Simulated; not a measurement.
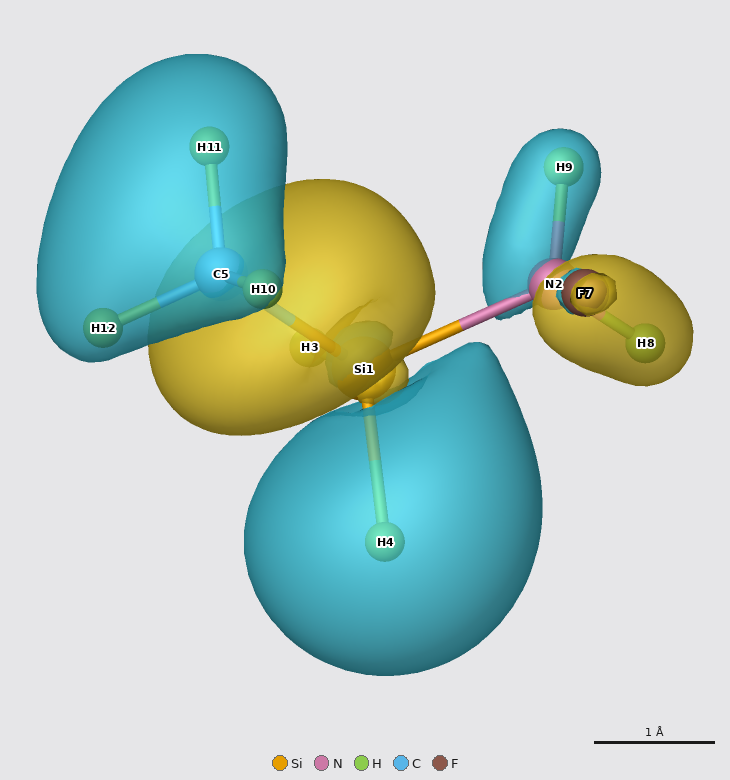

The picture shows: CH$_{7}$NSi···HF. The HOMO−1 at ±0.08 Å⁻³ᐟ² (yellow and cyan are the two phases), seen from one side.

The reactant side of a reaction path; geometry: PBE0-D4/def2-TZVP.

Method: RKS PBE0-D4/def2-TZVPP.

| atom | x (Å) | y (Å) | z (Å) |
| --- | --- | --- | --- |
| Si | -0.8967 | 0.0529 | -0.3773 |
| N | -0.1385 | -1.3455 | 0.3791 |
| H | -1.6501 | -0.3241 | -1.6080 |
| H | -1.8658 | 0.5592 | 0.6267 |
| C | 0.4296 | 1.2878 | -0.7787 |
| H | 0.8638 | -0.7115 | 1.5517 |
| F | 1.4452 | -0.2758 | 2.1798 |
| H | -0.7765 | -1.9871 | 0.8330 |
| H | 0.4752 | -1.8853 | -0.2192 |
| H | 0.9838 | 1.5499 | 0.1251 |
| H | 1.1353 | 0.8835 | -1.5092 |
| H | -0.0053 | 2.1959 | -1.2030 |

Where does this orbital lie, and at what energy?

Its weight (Hirshfeld) is mainly on C5 (about 30 %), Si1 (about 30 %) and H4 (about 20 %). Its energy is −9.49 eV.

Timing: the PBE0-D4/def2-TZVPP run behind this (12 atoms in its input) took 2.4 s of wall time on 4 threads of Arm Neoverse V1. Launch command: `dft run in.yaml --threads 4 --pin off --events-out ev --progress --plain --max-ram 9574MiB`. The host was shared, so the time is rough. The program was a development build.
